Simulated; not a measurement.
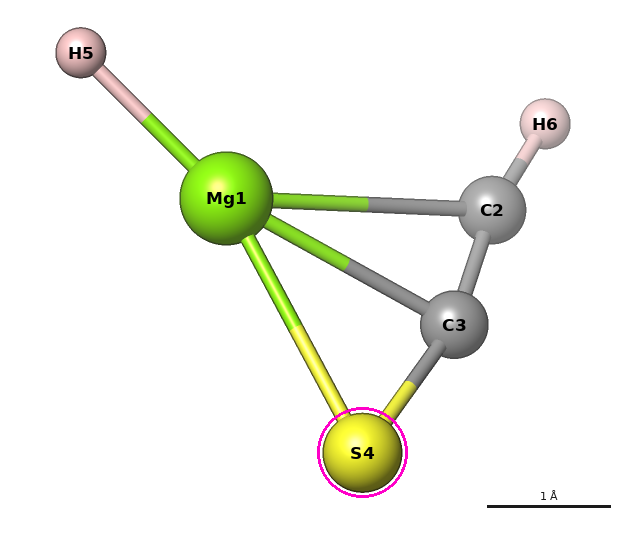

Orthographic view. Distant atoms are faded towards the background colour. The computed structure is the end point of a PBE0-D4/def2-TZVP optimisation. No frequency run is at hand to confirm it as a minimum.

Question: Name the neighbours of the circled atom.

Answer: The circled atom is S4; it is bonded to Mg1, C3.

Question: Which two atoms are farthest apart in space?

Answer: H5 and H6, 4.33 Å.

Question: Which atom is nearest the viewer?

Answer: S4, 1.0 Å in front of the mean position.

Question: Which atom is farthest from the viewer?

Answer: H6, 1.4 Å behind the mean position.

Time and hardware: the PBE0-D4/def2-TZVP run behind this (6 atoms in its input) took 24 s on 2 threads of Arm Neoverse V2. The host was shared, and the program was a development build.
